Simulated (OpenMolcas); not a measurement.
# RI-MP2/jul-cc-pV(D+d)Z (RICD fitting, fermi aufbau 3) run of BFO (fluoro(oxo)borane)

Wanted: a single-point energy of BFO (fluoro(oxo)borane). 

Program for the calculation: OpenMolcas 26.06.

### 1 Starting point

BFO has 3 atoms, charge 0, and is taken as a singlet. As SMILES, `O=BF`. The coordinates come from a PBE0-D4/def2-TZVP relaxation.

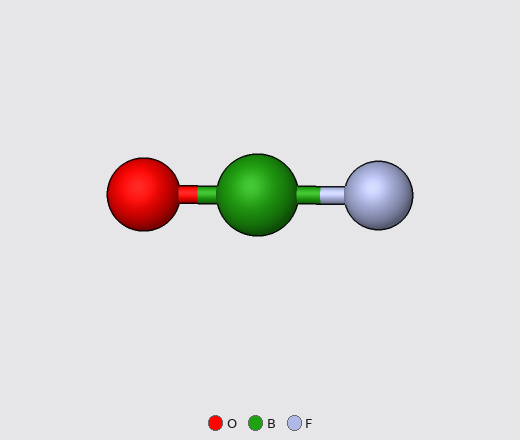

Viewed from a chosen angle; oxygen red, boron green, fluorine light blue.

### 2 A single-point energy at RI-MP2/jul-cc-pV(D+d)Z (RICD fitting, fermi aufbau 3)

The input, test.input:

```
* BFO RI-MP2

&GATEWAY
 BASLIB=$CurrDir
 COORD
 3
 angstrom
 O        0.983100      -0.565100       0.479900
 B        0.020300      -0.011600       0.009900
 F       -1.003400       0.576800      -0.489800
 BASIS=jul-cc-pVDpdZ
 GROUP=NoSym
 RICD

&SEWARD

&SCF
 FERMI=3
 PRORBITALS=1 1

&MBPT2
 FROZEN=3
```

The basis set jul-cc-pV(D+d)Z is read from a file made from the Basis Set Exchange's data (not shown).

Command:

```console
$ export MOLCAS_MEM=1860
$ pymolcas test.input > test.log
```

Output:

```text
--- Start Module: gateway ---

                                              &GATEWAY

                       available to each process: 1.9 GB of memory, 1 thread

 Basis Set     1 Label: O.JUL-CC-PVDPDZ
 Basis set is read from library:.
 basistype.tbl is not found

 Basis Set     2 Label: B.JUL-CC-PVDPDZ
 Basis set is read from library:.
 basistype.tbl is not found

 Basis Set     3 Label: F.JUL-CC-PVDPDZ
 Basis set is read from library:.
 basistype.tbl is not found

++    Symmetry information:
      ---------------------

                    Character Table for C1

                             E
                    a        1  x, y, xy, Rz, z, xz, Ry, yz, Rx, I
--

++    Basis set information:
      ----------------------

      Basis set label: O.JUL-CC-PVDPDZ.........

      Electronic valence basis set:
      ------------------
      Associated Effective Charge   8.000000 au
      Associated Actual Charge      8.000000 au
      Nuclear Model: Point charge

      Shell  nPrim  nBasis  Cartesian Spherical Contaminant
         s      10       4        X
         p       5       3        X
         d       2       2                 X

      Basis set label: B.JUL-CC-PVDPDZ.........

      Electronic valence basis set:
      ------------------
      Associated Effective Charge   5.000000 au
      Associated Actual Charge      5.000000 au
      Nuclear Model: Point charge

      Shell  nPrim  nBasis  Cartesian Spherical Contaminant
         s      10       4        X
         p       5       3        X
         d       2       2                 X

      Basis set label: F.JUL-CC-PVDPDZ.........

      Electronic valence basis set:
      ------------------
      Associated Effective Charge   9.000000 au
      Associated Actual Charge      9.000000 au
      Nuclear Model: Point charge

      Shell  nPrim  nBasis  Cartesian Spherical Contaminant
         s      10       4        X
         p       5       3        X
         d       2       2                 X
--

++    Molecular structure info:
      -------------------------

                    ************************************************
                    **** Cartesian Coordinates / bohr, angstrom ****
                    ************************************************

     Center  Label                x              y              z                     x              y              z
        1      O1               1.857790      -1.067884       0.906880              0.983100      -0.565100       0.479900
        2      B2               0.038361      -0.021921       0.018708              0.020300      -0.011600       0.009900
        3      F3              -1.896151       1.089994      -0.925588             -1.003400       0.576800      -0.489800

                    ***************************************
                    *    InterNuclear Distances / bohr    *
                    ***************************************

               1 O1            2 B2            3 F3
    1 O1       0.000000
    2 B2       2.278861        0.000000
    3 F3       4.701749        2.422889        0.000000

                    *******************************************
                    *    InterNuclear Distances / angstrom    *
                    *******************************************

               1 O1            2 B2            3 F3
    1 O1       0.000000
    2 B2       1.205921        0.000000
    3 F3       2.488059        1.282137        0.000000

                    **************************************
                    *    Valence Bond Angles / degree    *
                    **************************************
                          Atom centers                 Phi
                      1 O1       2 B2       3 F3       180.00
--

            Nuclear Potential Energy             51.43895012 au

--- Stop Module: gateway /rc=_RC_ALL_IS_WELL_ ---

--- Start Module: seward ---

                                              &SEWARD

                       available to each process: 1.9 GB of memory, 1 thread

               SEWARD will generate:
                  Multipole Moment integrals up to order  2
                  Kinetic Energy integrals
                  Nuclear Attraction integrals (point charge)
                  One-Electron Hamiltonian integrals
                  Velocity integrals
                  Orbital angular momentum around ( -0.1280   0.0736  -0.0625 )
                  Velocity quadrupole around ( -0.1280   0.0736  -0.0625 )
                  RI decomposed two-electron repulsion integrals stored Cholesky style
                   - acCD auxiliary basis
                   - CD Threshold:   1.00E-04

                   Integrals are discarded if absolute value <: 1.00E-14
                   Integral cutoff threshold is set to       <: 1.00E-16

            Nuclear Potential Energy             51.43895012 au

      Basis set specifications :
      Symmetry species         a
      Basis functions           69

--- Stop Module: seward /rc=_RC_ALL_IS_WELL_ ---

--- Start Module: scf ---

                                                &SCF

                       available to each process: 1.9 GB of memory, 1 thread

++    Input section:
      --------------

      Header of the integral files:

      Cartesian coordinates in angstrom:
      -----------------------------------------------------
      No.  Label        X            Y            Z
      -----------------------------------------------------
       1   O1         0.98310000  -0.56510000   0.47990000
       2   B2         0.02030000  -0.01160000   0.00990000
       3   F3        -1.00340000   0.57680000  -0.48980000
      -----------------------------------------------------
      Nuclear repulsion energy =   51.43895012
--

++    Orbital specifications:
      -----------------------

      Symmetry species               1
                                     a
      Frozen orbitals                0
      Aufbau                        11
      Start temperature = 0.500
      End temperature   = 0.025
      Temperature Factor= 0.610
      Deleted orbitals               0
      Total number of orbitals      69
      Number of basis functions     69
--

      Molecular charge                           0.000

++    Optimization specifications:
      ----------------------------

      SCF Algorithm: LK-RI/DF
      LK screening threshold:                     4.50E-02
      Local-Exchange (LK) algorithm.
       - the density matrix is decomposed
      The actual AO density is used
      Number of density matrices in core                 5
      Maximum number of NDDO SCF iterations            400
      Maximum number of HF SCF iterations              400
      Threshold for SCF energy change             1.00E-09
      Threshold for density matrix                1.00E-04
      Threshold for Fock matrix                   1.50E-04
      Threshold for linear dependence             1.00E-09
      Threshold at which DIIS is turned on        1.50E-01
      Maximum depth in the DIIS procedure                5
      Maximum depth in the BFGS Hessian update          30
      Threshold at which QNR/C2DIIS is turned on  7.50E-02
      Threshold for Norm(delta) (QNR/C2DIIS)      1.00E-03
      All orbitals punched on: SCFORB
--

      Detected guessorb starting orbitals

++ Convergence information
                                   SCF        iterations: Energy and convergence statistics

Iter     Tot. SCF        One-elec.       Two-elec.     Energy      Max Dij or  Max Fij      DNorm      TNorm      AccCon     Time
         Energy          Energy          Energy        Change      Delta Norm                                                in Sec.
   1  -194.946208891  -370.703683197   124.318524189   0.00E+00    9.88E-02*   7.23E-01*    7.08E+00   9.01E+01   None         0.
   2  -194.236686839  -357.384949692   111.709312736   7.10E-01*   9.36E-02*   7.28E-02*    1.98E+02   8.52E+01   EDIIS        0.
   3  -197.500950657  -373.274154280   124.334253506  -3.26E+00*   2.19E-01*   2.00E-01*    4.12E+01   8.97E+01   EDIIS        0.
   4  -198.521055219  -375.075507094   125.115501757  -1.02E+00*   1.51E-01*   2.70E-01*    9.35E+00   9.04E+01   EDIIS        0.
   5  -198.866245837  -377.246289709   126.941093755  -3.45E-01*   1.99E-01*   2.02E-01*    7.04E+00   9.09E+01   EDIIS        0.
   6  -199.025407181  -377.117665551   126.653308252  -1.59E-01*   1.37E-01*   2.22E-01*    6.19E+00   9.09E+01   EDIIS        0.
   7  -199.054947670  -377.293323824   126.799426036  -2.95E-02*   3.47E-02*   7.48E-02*    6.25E+00   9.10E+01   EDIIS        0.
   8  -199.094697813  -377.433746276   126.900098345  -3.98E-02*   2.30E-02*   2.23E-02*    6.17E+00   9.10E+01   EDIIS        0.
   9  -199.095201214  -377.214135986   126.679984654  -5.03E-04*   2.92E-03*   1.21E-02*    6.19E+00   9.09E+01   EDIIS        0.

       Fermi aufbau procedure completed!
      nOcc=   11

  10  -199.096299166  -377.340263649   126.805014365  -1.10E-03*   3.70E-04*   9.50E-04*    6.17E+00   9.10E+01   c2DIIS       0.
  11  -199.096313332  -377.320890015   126.785626566  -1.42E-05*   3.11E-04    1.51E-04*    6.17E+00   9.10E+01   QNRc2DIIS    0.
  12  -199.096313497  -377.325504197   126.790240583  -1.65E-07*   1.08E-04    8.11E-05     6.17E+00   9.10E+01   QNRc2DIIS    0.
  13  -199.096313558  -377.323903518   126.788639843  -6.06E-08*   4.80E-05    1.81E-05     6.17E+00   9.10E+01   QNRc2DIIS    0.
  14  -199.096313561  -377.323762311   126.788498632  -3.79E-09*   1.27E-05    4.79E-06     6.17E+00   9.10E+01   QNRc2DIIS    0.
  15  -199.096313562  -377.323728808   126.788465129  -2.91E-10    4.34E-06    2.28E-06     6.17E+00   9.10E+01   QNRc2DIIS    0.

       Convergence after  15 Iterations
--

 *****************************************************************************************************************************
 *                                             SCF/KS-DFT Program, Final results                                             *
 *                                                       Final Results                                                       *
 *****************************************************************************************************************************

::    Total SCF energy                               -199.0963135617
      One-electron energy                            -377.3237288084
      Two-electron energy                             126.7884651292
      Nuclear repulsion energy                         51.4389501175
      Kinetic energy (interpolated)                   198.9779345915
      Virial theorem                                    1.0005949352
      Total spin, S(S+1)                                0.0000000000
      Total spin, S                                     0.0000000000
      Max non-diagonal density matrix element           0.0000023250
      Max non-diagonal Fock matrix element              0.0000007201

      All orbitals with orbital energies smaller than  E(LUMO)+0.5 are printed

++    Molecular orbitals:
      -------------------

      Title: SCF orbitals

      Molecular orbitals for symmetry species 1: a

          Orbital            1         2         3         4         5         6         7         8         9        10
          Energy          -26.4058  -20.5761   -7.7374   -1.7162   -1.3464   -0.8595   -0.7693   -0.7693   -0.6403   -0.5265
          Occ. No.          2.0000    2.0000    2.0000    2.0000    2.0000    2.0000    2.0000    2.0000    2.0000    2.0000

          Orbital           11        12        13        14        15        16        17        18        19        20
          Energy           -0.5265    0.0320    0.0519    0.0519    0.0637    0.1618    0.2083    0.2083    0.2151    0.2207
          Occ. No.          2.0000    0.0000    0.0000    0.0000    0.0000    0.0000    0.0000    0.0000    0.0000    0.0000

          Orbital           21        22        23        24        25        26        27        28        29        30
          Energy            0.2207    0.2436    0.2607    0.2607    0.2805    0.2805    0.3616    0.4368    0.5236    0.5236
          Occ. No.          0.0000    0.0000    0.0000    0.0000    0.0000    0.0000    0.0000    0.0000    0.0000    0.0000

--

++    Molecular charges:
      ------------------

      Mulliken charges per centre and basis function type
      ---------------------------------------------------

                O1      B2      F3
      1s       3.6895  2.8506  3.9620
      2px      1.3913  0.5134  1.6858
      2pz      1.5146  0.4322  1.8530
      2py      1.4997  0.4420  1.8328
      3d2+     0.0048  0.0859  0.0077
      3d1+     0.0049  0.0616  0.0061
      3d0      0.0027  0.0496  0.0044
      3d1-     0.0021  0.0325  0.0031
      3d2-     0.0055  0.0560  0.0060
      Total    8.1152  4.5239  9.3608

      N-E     -0.1152  0.4761 -0.3608

      Total electronic charge=   22.000000

      Total            charge=   -0.000000
--

++    Molecular properties:
      ---------------------

      Charge (e):
                      =   -0.0000
      Dipole Moment (debye):
      Origin of the operator (angstrom)=   -0.0677    0.0390   -0.0331
                   X= -1.9444E+00               Y=  1.1180E+00               Z= -9.4923E-01           Total=  2.4355E+00
      Quadrupole Moment (debye*angstrom):
      Origin of the operator (angstrom)=   -0.0677    0.0390   -0.0331
                  XX= -1.8493E+01              XY=  2.4290E+00              XZ= -2.0627E+00              YY= -1.5664E+01
                  YZ=  1.1857E+00              ZZ= -1.5274E+01
      In traceless form (debye*angstrom)
                  XX= -3.0240E+00              XY=  3.6435E+00              XZ= -3.0941E+00              YY=  1.2200E+00
                  YZ=  1.7786E+00              ZZ=  1.8040E+00
--

--- Stop Module: scf /rc=_RC_ALL_IS_WELL_ ---
--- Module scf spent 1 second ---

--- Start Module: mbpt2 ---

                                               &MBPT2

                       available to each process: 1.9 GB of memory, 1 thread

WARNING!
Default frozen orbitals as non valence orbitals is overwritten by user input.
Default values:   3

      Cartesian coordinates in angstrom:
      -----------------------------------------------------
      No.  Label        X            Y            Z
      -----------------------------------------------------
       1   O1         0.98310000  -0.56510000   0.47990000
       2   B2         0.02030000  -0.01160000   0.00990000
       3   F3        -1.00340000   0.57680000  -0.48980000
      -----------------------------------------------------
      Nuclear repulsion energy =   51.43895012

      Contents of RUNFILE file:
      -------------------------

      Symmetry species                           1
                                                 a
      Number of basis functions                 69
      Frozen occupied orbitals                   3
      Active occupied orbitals                   8
      Active external orbitals                  58
      Deleted external orbitals                  0

      Reference numbers of frozen occupied orbitals according to the original input sequence
      symmetry species 1                        1  2  3

      Energies of the active occupied orbitals

      symmetry species 1                    -1.716162     -1.346449     -0.859506     -0.769334     -0.769334
                                            -0.640346     -0.526458     -0.526458

      Energies of the active external orbitals

      symmetry species 1                     0.031975      0.051887      0.051887      0.063705      0.161779
                                             0.208279      0.208279      0.215092      0.220677      0.220677
                                             0.243571      0.260679      0.260679      0.280464      0.280464
                                             0.361633      0.436754      0.523643      0.523643      0.554126
                                             0.559158      0.559159      0.662455      0.850609      0.946116
                                             0.946116      1.095185      1.095185      1.111560      1.129892
                                             1.129892      1.320600      1.445484      1.445484      1.463464
                                             1.463464      1.595783      1.595783      1.749407      1.749407
                                             1.762939      1.937885      2.316276      2.316276      2.332010
                                             2.390883      3.159409      3.618035      3.618035      3.674438
                                             3.674438      4.001578      4.512773      4.802920      4.802920
                                             4.966658      4.966658      5.219989

      ********************************************************************************************************
      *                                               Results                                                *
      ********************************************************************************************************

       SCF energy                           =     -199.0963135617 a.u.
       Second-order correlation energy      =       -0.4722917751 a.u.
       ( Opposite-Spin contribution         =       -0.3422328765 )

       Total energy                         =     -199.5686053368 a.u.

       Reference weight ( Cref**2 )         =        0.88659

::    Total MBPT2 energy                             -199.5686053368

       Zeroth-order energy (E0)             =      -72.3078484325 a.u.

       Shanks-type energy S1(E)             =     -199.5703712193 a.u.

--- Stop Module: mbpt2 /rc=_RC_ALL_IS_WELL_ ---

.##################.
.# Happy landing! #.
.##################.

    Timing: Wall=2.16 User=1.90 System=0.24
```

Wall time 2.4 s (1 thread of Arm Neoverse V2, shared host).

### 3 Results

At RI-MP2/jul-cc-pV(D+d)Z (RICD fitting, fermi aufbau 3), 3 core orbitals frozen:

```
                                   quantity          value
                               total energy  -199.56861 Eh
         dipole moment (mean-field density)         2.44 D
        HOMO energy (Hartree–Fock orbitals)      -14.33 eV
        LUMO energy (Hartree–Fock orbitals)        0.87 eV
      HOMO–LUMO gap (Hartree–Fock orbitals)       15.20 eV
correlation energy (3 core orbitals frozen)     -472.3 mEh
```

Mulliken charges of the mean-field density run from -0.36 on F3 to +0.48 on B2.
